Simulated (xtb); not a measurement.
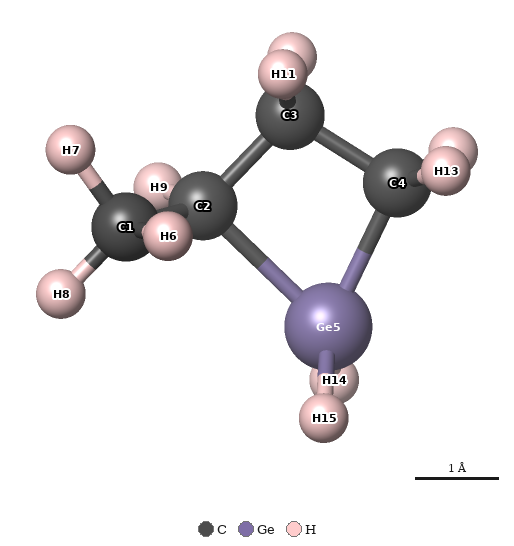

The input geometry (ball-and-stick view, seen at a tilt; atoms are numbered from 1 in the order of the input). Sticks mark near contacts.

Geometry relaxation, with input and output: C4H10Ge (part 1 of 3)

- system: C4H10Ge, SMILES C[CH]1C[CH2][GeH2]1
- method: GFN2-xTB (xtb 6.7.1)

**Input file (struc.xyz)**
```
15
start
C     -1.19677000    -1.37271000    -0.02116000
C      0.01222000    -0.65368000     0.48575000
C      1.08454000    -0.24310000    -0.51807000
C      0.97167000     1.28382000    -0.48919000
Ge    -0.33443000     1.37491000     0.97881000
H     -1.69517000    -0.89070000    -0.92627000
H     -0.92518000    -2.40769000    -0.50368000
H     -1.98956000    -1.68163000     0.72966000
H      0.53487000    -1.21814000     1.28180000
H      2.00636000    -0.54364000    -0.34028000
H      0.75175000    -0.57655000    -1.62776000
H      1.89795000     1.71317000    -0.32898000
H      0.68937000     1.71325000    -1.54137000
H     -0.07636000     1.76040000     2.21658000
H     -1.84594000     1.82636000     0.62651000
```

**File xtb.inp**
```
$opt
   hessian=lindh
$end
```

Machine: 1 thread of Intel Xeon @ 2.50GHz (Skylake/Cascade Lake), 189 GiB of memory available, shared host.

Run as:
```bash
xtb struc.xyz --opt normal --input xtb.inp -P 1 > xtb.out 2> xtb.err
```

**Output**
```
* xtb version 6.7.1
   ID    Z sym.   atoms
    1    6 C      1-4
    2   32 Ge     5
    3    1 H      6-15

           -------------------------------------------------
          |                Calculation Setup                |
           -------------------------------------------------

          program call               : xtb struc.xyz --opt normal --input xtb.inp -P 1
          coordinate file            : struc.xyz
          omp threads                :                     1

           -------------------------------------------------
          |                 G F N 2 - x T B                 |
           -------------------------------------------------

      * Hamiltonian:
        H0-scaling (s, p, d)           1.850000    2.230000    2.230000
        zeta-weighting                 0.500000
      * Dispersion:
        s8                             2.700000
        a1                             0.520000
        a2                             5.000000
        s9                             5.000000
      * Repulsion:
        kExp                           1.500000    1.000000
        rExp                           1.000000
      * Coulomb:
        alpha                          2.000000
        third order                    shell-resolved
        anisotropic                    true
        a3                             3.000000
        a5                             4.000000
        cn-shift                       1.200000
        cn-exp                         4.000000
        max-rad                        5.000000

          ...................................................
          :                      SETUP                      :
          :.................................................:
          :  # basis functions                  36          :
          :  # atomic orbitals                  35          :
          :  # shells                           21          :
          :  # electrons                        30          :
          :  max. iterations                   250          :
          :  Hamiltonian                  GFN2-xTB          :
          :  restarted?                      false          :
          :  GBSA solvation                  false          :
          :  PC potential                    false          :
          :  electronic temp.          300.0000000     K    :
          :  accuracy                    1.0000000          :
          :  -> integral cutoff          0.2500000E+02      :
          :  -> integral neglect         0.1000000E-07      :
          :  -> SCF convergence          0.1000000E-05 Eh   :
          :  -> wf. convergence          0.1000000E-03 e    :
          :  Broyden damping             0.4000000          :
          :  net charge                          0          :
          :  unpaired electrons                  0          :
          ...................................................

 iter      E             dE          RMSdq      gap      omega  full diag
   1    -15.5818949 -0.155819E+02  0.314E+00    4.73       0.0  T
   2    -15.5534102  0.284847E-01  0.596E+00    6.00       1.0  T
   3    -15.6615599 -0.108150E+00  0.396E+00    5.47       1.0  T
   4    -15.6766744 -0.151145E-01  0.203E+00    5.32       1.0  T
   5    -15.6980561 -0.213817E-01  0.230E-01    4.96       1.0  T
   6    -15.6981246 -0.684521E-04  0.137E-01    4.98       1.0  T
   7    -15.6980937  0.308593E-04  0.700E-02    5.00       1.0  T
   8    -15.6981296 -0.359188E-04  0.183E-02    4.99       1.4  T
   9    -15.6981314 -0.174545E-05  0.161E-03    4.99      16.1  T
  10    -15.6981314 -0.492263E-08  0.902E-04    4.99      28.6  T
  11    -15.6981314 -0.366237E-09  0.366E-04    4.99      70.6  T

   *** convergence criteria satisfied after 11 iterations ***

         #    Occupation            Energy/Eh            Energy/eV
      -------------------------------------------------------------
         1        2.0000           -0.6385576             -17.3760
       ...           ...                  ...                  ...
         9        2.0000           -0.4670365             -12.7087
        10        2.0000           -0.4491272             -12.2214
        11        2.0000           -0.4408236             -11.9954
        12        2.0000           -0.4298325             -11.6963
        13        2.0000           -0.4169344             -11.3454
        14        2.0000           -0.4044317             -11.0051
        15        2.0000           -0.3671697              -9.9912 (HOMO)
        16                         -0.1838465              -5.0027 (LUMO)
        17                         -0.1239866              -3.3738
        18                         -0.1020329              -2.7765
        19                         -0.0391055              -1.0641
        20                          0.0140111               0.3813
       ...                                ...                  ...
        35                          1.4169230              38.5564
      -------------------------------------------------------------
                  HL-Gap            0.1833232 Eh            4.9885 eV
             Fermi-level           -0.2755081 Eh           -7.4970 eV

 SCC (total)                   0 d,  0 h,  0 min,  0.023 sec
 SCC setup                      ...        0 min,  0.000 sec (  1.113%)
 Dispersion                     ...        0 min,  0.000 sec (  0.756%)
 classical contributions        ...        0 min,  0.000 sec (  0.242%)
 integral evaluation            ...        0 min,  0.003 sec ( 13.495%)
 iterations                     ...        0 min,  0.011 sec ( 49.817%)
 molecular gradient             ...        0 min,  0.008 sec ( 33.174%)
 printout                       ...        0 min,  0.000 sec (  1.259%)

         :::::::::::::::::::::::::::::::::::::::::::::::::::::
         ::                     SUMMARY                     ::
         :::::::::::::::::::::::::::::::::::::::::::::::::::::
         :: total energy             -15.488556950313 Eh    ::
         :: gradient norm              0.261561399770 Eh/a0 ::
         :: HOMO-LUMO gap              4.988479135481 eV    ::
         ::.................................................::
         :: SCC energy               -15.698109674522 Eh    ::
         :: -> isotropic ES            0.002107642645 Eh    ::
         :: -> anisotropic ES          0.004724085437 Eh    ::
         :: -> anisotropic XC          0.009223537224 Eh    ::
         :: -> dispersion             -0.009093155901 Eh    ::
         :: repulsion energy           0.209552724209 Eh    ::
         :: add. restraining           0.000000000000 Eh    ::
         :: total charge              -0.000000000000 e     ::
         :::::::::::::::::::::::::::::::::::::::::::::::::::::

      -----------------------------------------------------------
     |                   =====================                   |
     |                        A N C O P T                        |
     |                   =====================                   |
     |               Approximate Normal Coordinate               |
     |                Rational Function Optimizer                |
      -----------------------------------------------------------
      -----------------------------------------------------------
     |                   =====================                   |
     |                        A N C O P T                        |
     |                   =====================                   |
     |               Approximate Normal Coordinate               |
     |                Rational Function Optimizer                |
      -----------------------------------------------------------

          ...................................................
          :                      SETUP                      :
          :.................................................:
          :   optimization level            normal          :
          :   max. optcycles                   200          :
          :   ANC micro-cycles                  20          :
          :   degrees of freedom                39          :
          :.................................................:
          :   RF solver                   davidson          :
          :   write xtbopt.log                true          :
          :   linear?                        false          :
          :   energy convergence         0.5000000E-05 Eh   :
          :   grad. convergence          0.1000000E-02 Eh/α :
          :   maxmium RF displ.          1.0000000          :
          :   Hlow (freq-cutoff)         0.1000000E-01      :
          :   Hmax (freq-cutoff)         5.0000000          :
          :   S6 in model hess.         20.0000000          :
          ...................................................

generating ANC from exact Hessian ...
Using Lindh-Hessian (2007)
 Shifting diagonal of input Hessian by    7.5551863145033081E-003
 Lowest  eigenvalues of input Hessian
    0.000000    0.000000    0.000000    0.000000    0.000000    0.000000
    0.010000    0.011583    0.012530    0.017724    0.020785    0.029895
    0.033692    0.037219    0.045294    0.048705    0.055938    0.058509
 Highest eigenvalues
    0.980994    1.113636    1.203345    1.297888    1.447267    1.527242

........................................................................
.............................. CYCLE    1 ..............................
........................................................................

 iter      E             dE          RMSdq      gap      omega  full diag
   1    -15.6981314 -0.156981E+02  0.776E-05    4.99       0.0  T
   2    -15.6981314 -0.216716E-12  0.368E-05    4.99     702.5  T
   3    -15.6981314  0.997957E-11  0.493E-05    4.99     523.8  T
     SCC iter.                  ...        0 min,  0.004 sec
     gradient                   ...        0 min,  0.007 sec
 * total energy  :   -15.4885570 Eh     change       -0.9733370E-10 Eh
   gradient norm :     0.2615609 Eh/α   predicted     0.0000000E+00 (-100.00%)
   displ. norm   :     0.3424540 α      lambda       -0.7203048E-01
   maximum displ.:     0.1571203 α      in ANC's #31, #29, #18, ...

........................................................................
.............................. CYCLE    2 ..............................
........................................................................

 iter      E             dE          RMSdq      gap      omega  full diag
   1    -15.7231891 -0.157232E+02  0.721E-01    5.40       0.0  T
   2    -15.7234361 -0.246916E-03  0.445E-01    5.42       1.0  T
   3    -15.7234054  0.306266E-04  0.186E-01    5.44       1.0  T
   4    -15.7234212 -0.157669E-04  0.107E-01    5.42       1.0  T
   5    -15.7234615 -0.403043E-04  0.744E-02    5.45       1.0  T
   6    -15.7234898 -0.282540E-04  0.153E-02    5.44       1.7  T
   7    -15.7234899 -0.162012E-06  0.541E-03    5.44       4.8  T
   8    -15.7234899 -0.215287E-07  0.161E-03    5.44      16.1  T
   9    -15.7234900 -0.153439E-07  0.483E-04    5.44      53.4  T
  10    -15.7234900 -0.614353E-09  0.702E-05    5.44     367.8  T
     SCC iter.                  ...        0 min,  0.010 sec
     gradient                   ...        0 min,  0.008 sec
 * total energy  :   -15.5347355 Eh     change       -0.4617855E-01 Eh
   gradient norm :     0.0854353 Eh/α   predicted    -0.4023891E-01 ( -12.86%)
   displ. norm   :     0.2366189 α      lambda       -0.1375926E-01
   maximum displ.:     0.0911898 α      in ANC's #6, #31, #25, ...

........................................................................
.............................. CYCLE    3 ..............................
........................................................................

 iter      E             dE          RMSdq      gap      omega  full diag
   1    -15.7414067 -0.157414E+02  0.535E-01    5.72       0.0  T
   2    -15.7415408 -0.134164E-03  0.279E-01    5.73       1.0  T
   3    -15.7414949  0.458827E-04  0.191E-01    5.76       1.0  T
   4    -15.7415222 -0.272694E-04  0.959E-02    5.73       1.0  T
   5    -15.7416037 -0.815466E-04  0.413E-02    5.75       1.0  T
   6    -15.7416057 -0.197711E-05  0.161E-02    5.75       1.6  T
   7    -15.7416063 -0.602295E-06  0.472E-03    5.75       5.5  T
   8    -15.7416063 -0.101859E-07  0.996E-04    5.75      25.9  T
   9    -15.7416063 -0.213999E-08  0.403E-04    5.75      64.1  T
     SCC iter.                  ...        0 min,  0.017 sec
     gradient                   ...        0 min,  0.007 sec
 * total energy  :   -15.5423254 Eh     change       -0.7589919E-02 Eh
   gradient norm :     0.0237242 Eh/α   predicted    -0.7264811E-02 (  -4.28%)
   displ. norm   :     0.1135098 α      lambda       -0.1166463E-02
   maximum displ.:     0.0475395 α      in ANC's #6, #12, #3, ...

........................................................................
.............................. CYCLE    4 ..............................
........................................................................
```

Timing: the xtb run behind this (15 atoms in its input) needed 0.29 s of wall time on one thread of Intel Xeon at 2.5 GHz (Skylake/Cascade Lake). The machine was shared, so the time is rough.
